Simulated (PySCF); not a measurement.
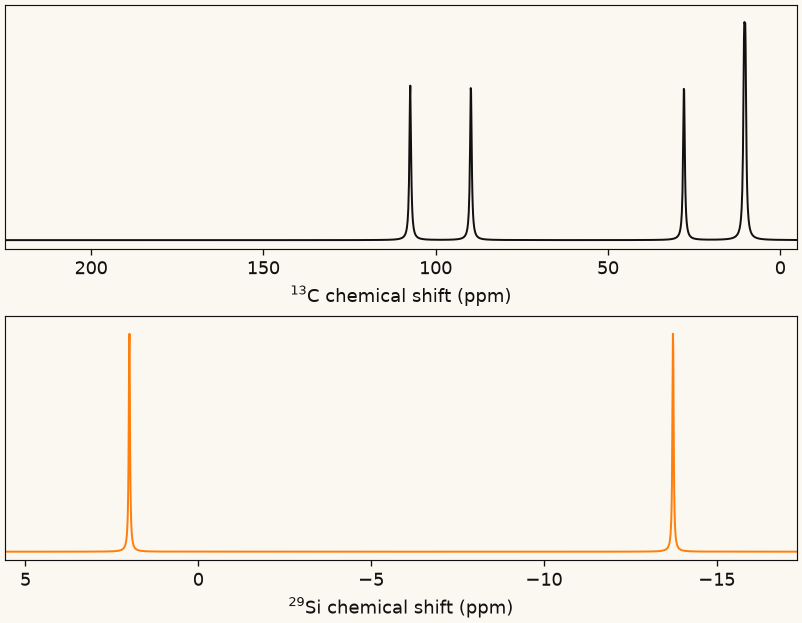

GIAO shifts, PBE0/pcSseg-1 (IEF-PCM dimethylsulfoxide), PySCF 2.14.0, at a PBE0-D3(BJ)/def2-SVP geometry (no frequency check), against TMS for ¹³C and TMS for ²⁹Si computed at the same level. fully decoupled, line heights follow the number of nuclei, widths are arbitrary (no quadrupolar broadening); values of one conformer, averaged over methyl-type rotors and exact or near symmetry; other conformers aren't averaged in.

**Which structure fits the spectrum?**
A. C₅H₁₁NOSi₂, SMILES N[Si@H](C[SiH3])c1ccco1
B. C₇H₁₄Si, SMILES C=CC[C@H]1CC[SiH2]C1
C. C₅H₁₁NOSi₂, SMILES C#C[Si@@H]1CC[Si@H](NC)O1

C. Its ¹³C signals: 107.4 (1 C), 89.8 (1 C), 27.9 (1 C), 10.5 (1 C), 10.1 (1 C) ppm. Its ²⁹Si signals: 2.0 (1 Si), −13.7 (1 Si) ppm.

Cost: 3 timed runs behind this (PBE0/pcSseg-1 NMR shielding; inputs of 20 to 22 atoms) took 33 to 45 s of wall time each, on one thread of Arm Neoverse V1 or Arm Neoverse V2. The hosts were shared with other jobs, which can slow a run.
